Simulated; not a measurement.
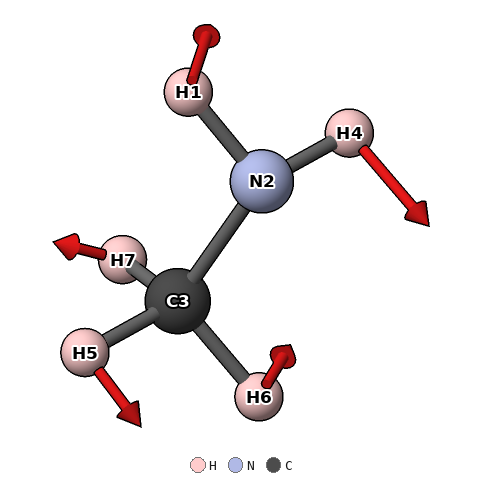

The arrows show one normal mode. Harmonic vibrations computed with RKS PBE0-D4/def2-TZVP at a stationary point of the same level.

Question: Describe the motion.

Answer: A torsion or out-of-plane motion in which bond lengths and bond angles hardly change.

Question: Estimate its harmonic wavenumber.

Answer: 305 cm⁻¹; it is mode 1 of 15 counted from the lowest.

Timing: the PBE0-D4/def2-TZVP vibrational analysis behind this (7 atoms in its input) took 11 s of wall time on 4 threads of Arm Neoverse V2. The host was shared with other jobs. The program was a development build.
